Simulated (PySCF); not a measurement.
C$_{5}$H$_{7}$BClO (doublet)

```yaml
atoms:
  - { symbol: B, position_ang: [-1.8097, 0.4520, 0.5591] }
  - { symbol: C, position_ang: [-1.4462, -0.7785, -0.4439] }
  - { symbol: O, position_ang: [-0.9238, -0.4290, -1.6900] }
  - { symbol: C, position_ang: [0.2983, 0.0851, -1.4919] }
  - { symbol: C, position_ang: [0.7163, 0.0284, -0.1984] }
  - { symbol: C, position_ang: [2.0217, 0.4489, 0.3683] }
  - { symbol: C, position_ang: [-0.3758, -0.5422, 0.5503] }
  - { symbol: Cl, position_ang: [-0.0950, -1.4753, 1.9804] }
  - { symbol: H, position_ang: [-2.5385, 0.2142, 1.4421] }
  - { symbol: H, position_ang: [-1.6531, 1.5452, 0.1689] }
  - { symbol: H, position_ang: [-2.0507, -1.6741, -0.4747] }
  - { symbol: H, position_ang: [0.8040, 0.4728, -2.3571] }
  - { symbol: H, position_ang: [2.6925, 0.7786, -0.4196] }
  - { symbol: H, position_ang: [2.4783, -0.3808, 0.9067] }
  - { symbol: H, position_ang: [1.8771, 1.2628, 1.0780] }
```

Geometry: GFN2-xTB.

These are results of UKS B3LYP, pcH-1 on B C Cl H O, non-relativistic, mean-field spin-orbit, GIAO in PySCF, not measurements.

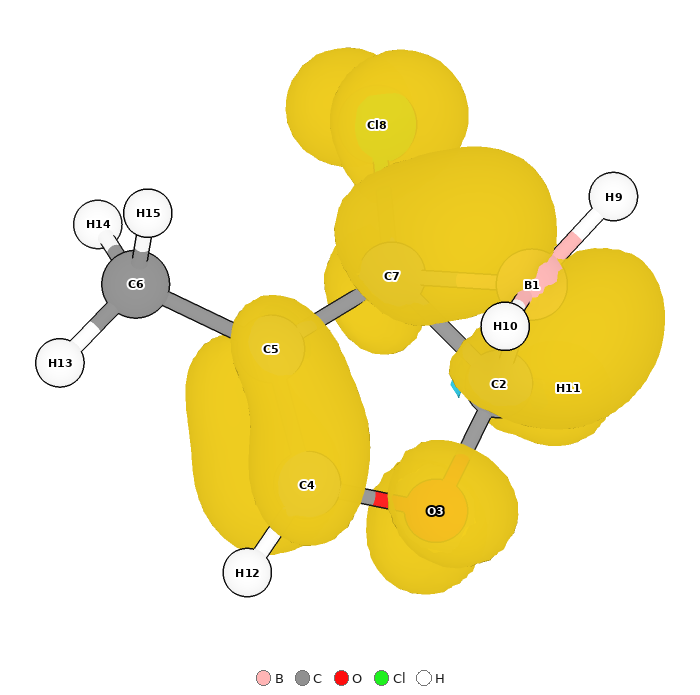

Figure 1. Isosurfaces of the spin density at +0.015 (yellow) and −0.015 e/Å³ (cyan), seen across its widest extent.

Describe the spin distribution.

The unpaired spin (1 electron) lies mostly on B1 (about 0.2), C7 (about 0.2), O3 (about 0.2), C4 (about 0.1), C2 (about 0.1) and Cl8 (about 0.1), in electrons by Hirshfeld's partition.

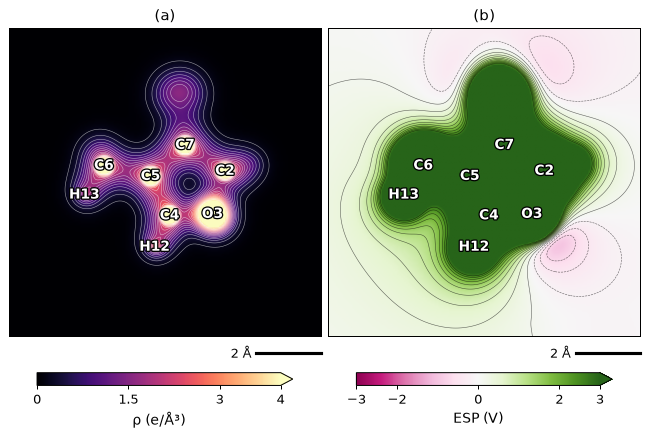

Figure 2. (a) electron density; (b) molecular electrostatic potential on the plane of atoms C5, C4 and H12.

What do the fields say about this system?

- The plane passes through C, O and H nuclei.
- C–O (1.34 Å): ρ at the midpoint is about 2.4 e/Å³.
- C–C (1.36 Å): the density is about 2.2 e/Å³ at the midpoint.
- C–H (1.07 Å): ρ is about 2.1 e/Å³ halfway.
- C–O (1.40 Å): the density is about 2.1 e/Å³ at the midpoint, with its minimum of 1.8 e/Å³ about 0.5 Å from C.
- C–C (1.44 Å): ρ at the midpoint is about 1.9 e/Å³.
- In this plane, outside the dense part of the molecule, the potential is most negative (−1.0 V) near O3.

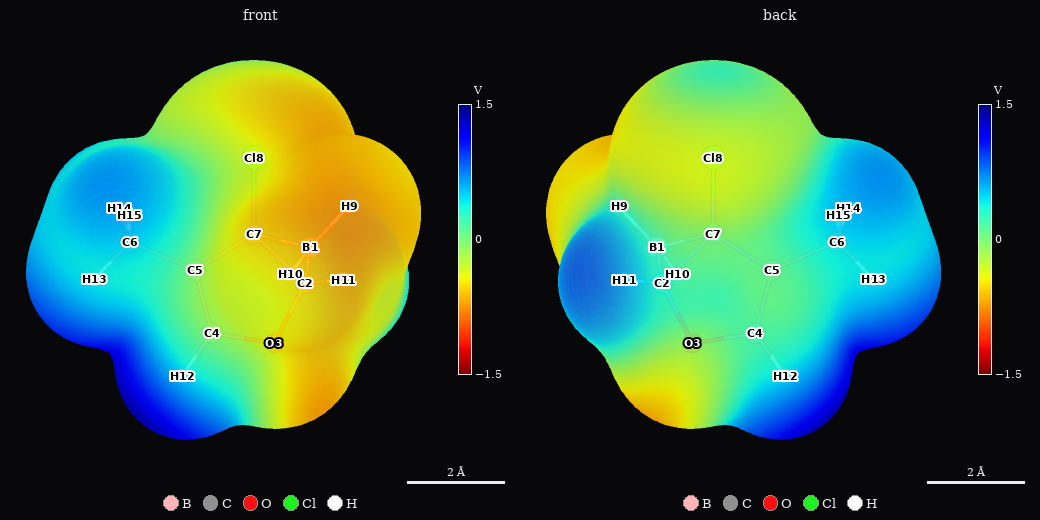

Figure 3. The molecular electrostatic potential painted on the density surface at 0.001 e/bohr³, seen from the front and from behind; red is negative and blue positive.

Describe the electrostatic potential map.

The most negative region (about −0.8 V) lies over H10, the most positive (about +1.3 V) over H12. Cl8 shows a σ-hole: about +0.3 V at the tip opposite its bond, against about −0.3 V on its flanks.

The PySCF run behind this (15 atoms in its input) took 92 s of wall time on one thread of Arm Neoverse V1, with a peak memory of 1.1 GiB. The host was shared with other jobs.
